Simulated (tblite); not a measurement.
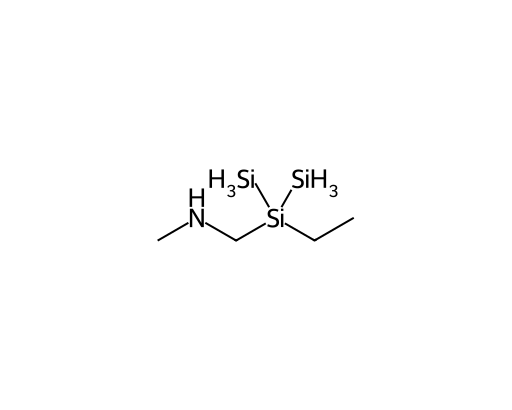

The picture comes from a calculation with tblite.

2D structure.

### Transcribe the drawing into SMILES.

CC[Si]([SiH3])([SiH3])CNC

### What is the molecular formula?

C4H17NSi3.

### An optimisation with GFN2-xTB gave a structure of which point group?

C1. Other conformers may differ.

Run time: the GFN2-xTB harmonic vibrations run behind this (25 atoms in its input) took 1.4 s of wall time on one thread of Arm Neoverse V2, with a peak memory of 0.18 GiB. The host was shared with other jobs, which can slow a run.
